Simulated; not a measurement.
## Ge: single-point calculation

Ge (slab, 4 atoms in the cell), computed with DFT, LDA, dispersion d3bj, plane waves, PAW, PAW set soft_1, no spin polarisation.

Figures and captions count atoms from 1; the log counts them from 0 in places.

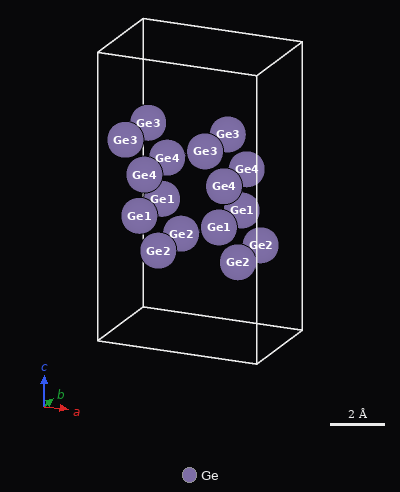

**Figure 1.** The structure (spheres-only view of the 2 × 2 repeat of the cell, with the vacuum cut short, seen slightly off an axis; atoms are numbered from 1 in the order of the input). An atom can appear more than once, as a periodic image.

Input:
```yaml
crystal:
  lattice:
    - [4.0226895311, 0.0, 0.0]
    - [-2.0113447656, 3.4837513255, 0.0]
    - [0.0, 0.0, 18.8685220517]
  atoms:
    - { symbol: Ge, position: [0.3333333333, 0.6666666667, 0.2893089624] }
    - { symbol: Ge, position: [0.6666666666, 0.3333333333, 0.2384924472] }
    - { symbol: Ge, position: [0.2222222222, 1.4444444444, 0.4470800222] }
    - { symbol: Ge, position: [0.5555555556, 1.1111111111, 0.3962578847] }
kpoints:
  mp_grid: { grid: [9, 9, 1] }
hamiltonian:
  xc: lda
  pseudopotentials: { kind: paw, paw: { folder: soft_1 } }
  dispersion: d3bj
scf:
  occupations: { method: gaussian, width: 0.1 }
output:
  forces: true
  eigenvalues: true
efield:
  axis: 3
  dipole_correction: true
  ramp_width: 0.04
accuracy: medium
```

Run on 1 thread of Arm Neoverse V1, 24 GiB of memory available, shared host.

Launched with:
```bash
dft run input.yaml --threads 1 --pin off --max-ram 3072MiB --backend cpu --events-out ev --progress --plain --runs-dir out
```

Output:
```
Warning: [file] the record states the generating functional pbe (its physics header spells it `PBE`), which answers neither for hamiltonian.xc's functional nor for the lda family's — results may be inconsistent (PPs are generated against a specific XC)
Warning: the engine holds no damping parameters fitted to this dispersion correction and functional, so the run takes those fitted to pbe (hamiltonian.dispersion, under Limitations)
Engine: dft, aarch64-unknown-linux-gnu
Pseudopotentials: kind: paw
Pseudopotential: Ge, paw, valence charge 14, recommended cutoff 420 eV (normal), [file]
Functional definition: SPW92
  exchange = slater_x
  correlation = pw_c
Crystal: 4 atoms, lattice volume = 264.424 Å³
Basis set: ecut = 420 eV, 5223 PW (Γ)
Bands: 34, of which v1, the nominal top of the filled ones, is band 28 counted from 1 (27 counted from 0)
Symmetry: 2 space group operations
k-points: 25 of 81 (time reversal used)
Non-local potential: Ge, projectors of the file, l = 0: 2, l = 1: 2, l = 2: 3, l = 3: 1
PAW form: soft (Blöchl's): semilocal exchange-correlation on the pseudo side does not see the compensation charge
PAW frozen core: Ge, regenerated for the run's functional, and the local potential with it (the file was generated under x = pbe(κ = 0.804, μ = 0.2195149727645171), c = pbe(β = 0.06672455060314922))
PAW one-centre angular grid: Ge, 590 points (default); XC on 64 Gauss nodes
Initial density: superposition of atomic densities (neutral atoms: chi_scale 0, normalization atom)
Initial wavefunctions: pseudopotential atomic-orbital guess
Functional: x = slater, c = lda
iter 1 solved again at ethr=1.92e-3 eV; its pass at ethr=3.10e-3 eV (dr2=1.08e0 eV) is discarded
SCF iter   1: F=—  HF=-16862.325403 eV  |F-HF|=—  |Δ(HF+E_count)|=         —  Δρ=1.59e-2  dr2=1.09e0  ethr=1.92e-3  p=0.000 e·Å  D=1.26e-6 V/Å  ΔV_dip=-0.00 eV  dr2_dipole=1.08e-9  V_vac-E_F(+/−)=6.29/6.29 eV  ⟨swp⟩=1.0  Hψ=4676  notcnv=0
efield: sawtooth ramp at fractional position 0.8228 (placed from the atoms, in the widest stretch of the axis that holds none; the zero of the levels goes with the place), width 0.0400; the density the first Hamiltonian is built on has a dipole p = 0.000 e·Å; the dipole correction subtracts the counter field D = 1.26e-6 V/Å, which shifts the + side's vacuum level by -0.00 eV against the − side's; the planar-averaged density in the ramp window peaks in size at 2.2e-6 e/Å³
preconditioner: auto → LDOS  [metal: Δε(μ)=0.006 eV  Ē_g=21.982 eV  σ=0.100 eV  W_gap=0.03  n_scr=54 (ndim 8)  ℏωp=17.1 eV  f_vac=0.601  D(μ)=0.69/eV (n_scr^D=4)  β→1.0]
SCF iter   2: F=—  HF=-16862.240637 eV  |F-HF|=—  |Δ(HF+E_count)|=   8.48e-2  Δρ=8.07e-3  dr2=9.30e-1  ethr=1.92e-3  p=0.002 e·Å  D=1.21e-3 V/Å  ΔV_dip=-0.02 eV  dr2_dipole=2.76e-4  V_vac-E_F(+/−)=4.10/4.12 eV  ⟨swp⟩=4.1  Hψ=2060  notcnv=0  defer=26
SCF iter   3: F=—  HF=-16862.064964 eV  |F-HF|=—  |Δ(HF+E_count)|=   1.76e-1  Δρ=2.83e-3  dr2=1.13e-1  ethr=1.66e-3  p=-0.002 e·Å  D=-1.06e-3 V/Å  ΔV_dip=0.02 eV  dr2_dipole=1.33e-4  V_vac-E_F(+/−)=5.05/5.03 eV  ⟨swp⟩=3.4  Hψ=1239  notcnv=0  defer=39
SCF iter   4: F=—  HF=-16862.042682 eV  |F-HF|=—  |Δ(HF+E_count)|=   2.23e-2  Δρ=6.35e-4  dr2=2.13e-3  ethr=2.02e-4  p=0.000 e·Å  D=2.40e-4 V/Å  ΔV_dip=-0.00 eV  dr2_dipole=1.14e-5  V_vac-E_F(+/−)=4.88/4.88 eV  ⟨swp⟩=2.2  Hψ=1151  notcnv=0  defer=39
SCF iter   5: F=—  HF=-16862.042203 eV  |F-HF|=—  |Δ(HF+E_count)|=   4.80e-4  Δρ=1.33e-4  dr2=1.04e-4  ethr=3.81e-6  p=-0.000 e·Å  D=-3.41e-4 V/Å  ΔV_dip=0.01 eV  dr2_dipole=1.87e-5  V_vac-E_F(+/−)=4.85/4.84 eV  ⟨swp⟩=3.0  Hψ=1579  notcnv=0  defer=39
SCF iter   6: F=—  HF=-16862.042202 eV  |F-HF|=—  |Δ(HF+E_count)|=   5.03e-7  Δρ=4.01e-5  dr2=5.46e-5  ethr=1.85e-7  p=0.001 e·Å  D=3.46e-4 V/Å  ΔV_dip=-0.01 eV  dr2_dipole=2.33e-5  V_vac-E_F(+/−)=4.84/4.84 eV  ⟨swp⟩=3.0  Hψ=1582  notcnv=0  defer=39
SCF iter   7: F=—  HF=-16862.042234 eV  |F-HF|=—  |Δ(HF+E_count)|=   3.15e-5  Δρ=1.07e-5  dr2=8.70e-7  ethr=9.75e-8  p=-0.000 e·Å  D=-4.10e-5 V/Å  ΔV_dip=0.00 eV  dr2_dipole=2.82e-7  V_vac-E_F(+/−)=4.84/4.84 eV  ⟨swp⟩=1.2  Hψ=838  notcnv=0  defer=39
SCF iter   8: F=-16862.042234 eV  HF=-16862.042234 eV  |F-HF|=2.92e-9  |Δ(HF+E_count)|=   1.83e-7  Δρ=3.80e-6  dr2=3.47e-8  ethr=1.79e-10  p=-0.000 e·Å  D=-2.78e-6 V/Å  ΔV_dip=0.00 eV  dr2_dipole=3.26e-10  V_vac-E_F(+/−)=4.84/4.84 eV  ⟨swp⟩=13.6  Hψ=4575  notcnv=0
SCF 1 converged in 8 iterations: F = -16862.042234 eV  dr2 = 3.47e-8
  greatest PAW one-centre occupation: 0.998 electrons in one spin orbital (limit 2), on the Ge atom at site 2 (counted from 0), in its partial waves of l = 2
SCF converged after 8 iterations
Free energy (F): -16862.042234 eV
Harris-Foulkes:  -16862.042234 eV  (|F-HF|=2.92e-9)
Internal energy: -16862.039780 eV  (E = F + TS)
E sigma→0 (E₀):  -16862.041007 eV
Entropy (-TS):   -0.002453 eV (-0.613 meV/atom)
Fermi energy:    -0.488639 eV
Dipole field:    D = 0.000018 V/Å  (p = 0.000027 e·Å, saw-weighted, corrected)
Work function:   Φ+ = 4.8380 eV   Φ− = 4.8384 eV
Levels:          The Fermi level and band energies are counted from a zero that moves with the ramp; work functions are not
--- Per-component energies (eV) ---
  E_band       = -1082.962916
  E_kinetic    = 368.864218
  E_local      = -40225.961876  (includes V_loc(G=0)·N_el)
  E_nonlocal   = 875.003041
  E_hartree    = 19661.073177
  E_xc         = -284.575059
  E_vxc        = -260.667908  (∫ρ·V_xc dr)
  E_paw        = -7727.518775  (= ΣΔE_a)
  E_vpaw       = -1162.323604  (= ΣTr[D̂ρ^β])
  E_aug_tail   = 0.000055  (compensation charges beyond the density's cutoff)
  E_efield     = 0.000000  (sawtooth field / dipole correction)
  E_vefield    = 0.000000  (∫n·V_field dr)
  E_ewald      = 10464.338208
  E_disp       = -0.896075  (pairwise vdW)
  E_core_change = 7.633306  (= ΣΔE_core)
  E_smearing   = -0.002453  (= −TS)
  E_closure    = -0.000000  (closes the sum)
  Σ components = -16862.042234   (vs F -16862.042234, Δ=0.00e0)
--- Forces (eV/Å), atoms counted from 1 ---
  atom   1  Ge     0.00000000    -0.11440081     0.01199997
  atom   2  Ge    -0.00000000     0.06663891     0.40844922
  atom   3  Ge     0.00000000    -0.06659592    -0.40879758
  atom   4  Ge    -0.00000000     0.11436121    -0.01164205
  max |Σ_I F_I| component: 9.57e-6 eV/Å
--- Band table (eV; the first three rows and the last of 25) ---
  k-point 0: bands = ["-25.1141", "-25.0656", "-25.0559", "-25.0450", "-25.0295", "-25.0138", "-25.0057", "-24.9806", "-24.9681", "-24.9224", "-24.8323", "-24.8313", "-24.7972", "-24.7954", "-24.7695", "-24.7612", "-24.7601", "-24.7479", "-24.7428", "-24.7283", "-12.5553", "-10.8552", "-6.0142", "-3.0446", "-1.3247", "-0.8046", "-0.7994", "-0.3269", "0.5082", "0.5642", "1.7127", "2.4182", "3.1670", "3.5539"]
  k-point 1: bands = ["-25.1133", "-25.0657", "-25.0564", "-25.0467", "-25.0219", "-25.0136", "-25.0032", "-24.9772", "-24.9679", "-24.9225", "-24.8327", "-24.8320", "-24.8015", "-24.7995", "-24.7754", "-24.7659", "-24.7557", "-24.7474", "-24.7404", "-24.7257", "-12.4152", "-10.7226", "-6.0213", "-3.8155", "-1.8607", "-1.2641", "-1.2600", "-0.3952", "0.6056", "1.4561", "2.0407", "2.8358", "2.8828", "3.5799"]
  k-point 2: bands = ["-25.1103", "-25.0650", "-25.0593", "-25.0421", "-25.0157", "-25.0105", "-24.9927", "-24.9710", "-24.9692", "-24.9226", "-24.8358", "-24.8304", "-24.8117", "-24.8087", "-24.7841", "-24.7707", "-24.7547", "-24.7495", "-24.7350", "-24.7204", "-11.9975", "-10.3342", "-6.4395", "-4.8170", "-3.3034", "-1.9439", "-1.1405", "-0.7766", "0.4768", "1.1606", "2.2416", "3.3315", "3.8836", "4.1580"]
  k-point 24: bands = ["-25.1037", "-25.0637", "-25.0512", "-25.0510", "-25.0323", "-24.9950", "-24.9872", "-24.9709", "-24.9539", "-24.9104", "-24.8237", "-24.8205", "-24.8125", "-24.8043", "-24.7944", "-24.7860", "-24.7691", "-24.7589", "-24.7327", "-24.7302", "-11.1275", "-9.3350", "-7.1454", "-6.8162", "-3.9338", "-3.2541", "-2.5787", "-0.8826", "0.8449", "1.3564", "2.8853", "3.5315", "3.9512", "4.2830"]
```

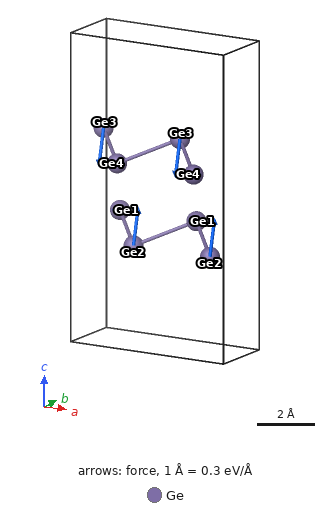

**Figure 2.** Forces on the atoms as blue arrows (ball-and-stick view of the 2 × 1 repeat of the cell, with the vacuum cut short, seen slightly off an axis; atoms are numbered from 1 in the order of the input). The largest act on Ge2, Ge3 (0.41 eV/Å). The geometry is not a stationary point of this energy.

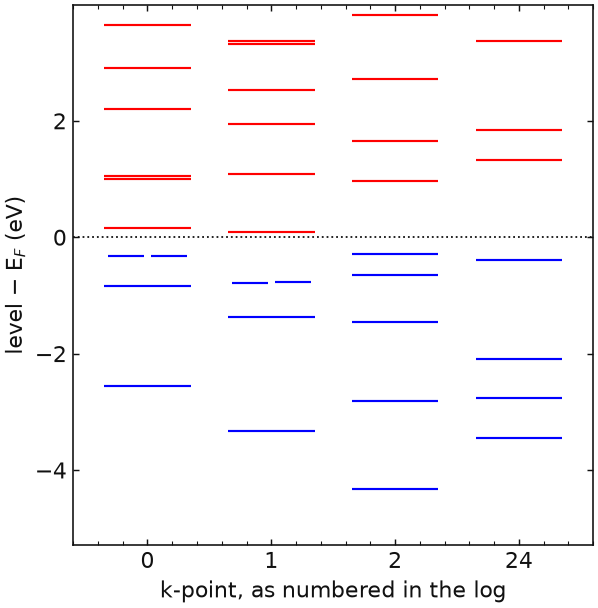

**Figure 3.** Kohn–Sham levels near the Fermi level (dotted) at the few k-points that the log prints; levels within 0.02 eV of each other stand side by side. The system is metallic on the full mesh.

Results in brief:

| quantity | value |
| --- | --- |
| outcome | converged |
| electrons treated | 56 |
| free energy | −16862.0422 eV |
| Fermi energy | −0.489 eV |
| gap on the k-point mesh | none (metallic) |
| largest force (length of the vector) | 0.414 eV/Å |
| wall time | 18 s |
| peak memory | 0.43 GiB |

Settings chosen away from the usual ones: accuracy set to medium; hamiltonian.xc set to lda (from pbe); basis.ecutwfc removed. Notes on the run: the PAW datasets were made with another functional; the dispersion correction has no parameters fitted for this combination and takes those fitted for PBE.
